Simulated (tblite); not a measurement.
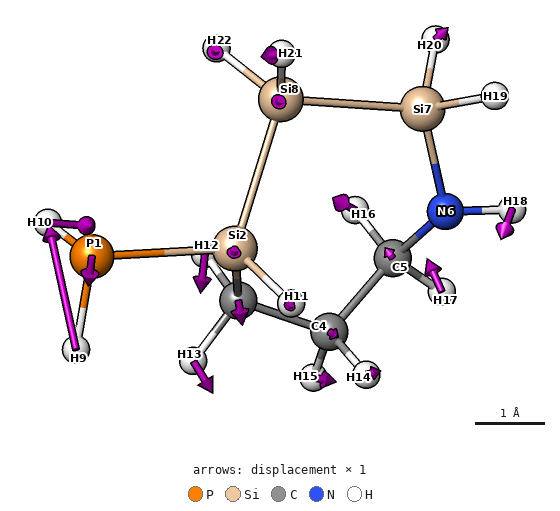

A relaxation of C3H14NPSi3. The starting structure is drawn; purple arrows show the displacements, at their true length. The two geometries are superimposed by the best rigid fit.

Style: ball-and-stick. Shown at a tilt.

These are results of GFN2-xTB geometry optimisation, gas phase in tblite, not measurements. 

Question: What happened in the run?

Answer: The largest moves after the best rigid fit, 2.06 Å, are those of H atoms. By element the largest moves are H 2.06 Å, P 0.53 Å, C 0.40 Å, Si 0.29 Å, N 0.12 Å. Some distances before and after: Si–Si 2.292 → 2.346 Å, C–Si 1.867 → 1.916 Å, H–P 1.414 → 1.380 Å, P–Si 2.227 → 2.257 Å. Among the angles between lasting bonds that change: N–Si–Si 114.2° → 101.1°, Si–N–H 106.8° → 119.8°, N–Si–H 106.0° → 114.1°. Among other motions, torsion angles change about P–Si by about 125°. The energy falls by 50.3 kJ/mol in 230 geometry steps. The run took 5.2 s on 1 thread of Arm Neoverse N1, on a shared host.
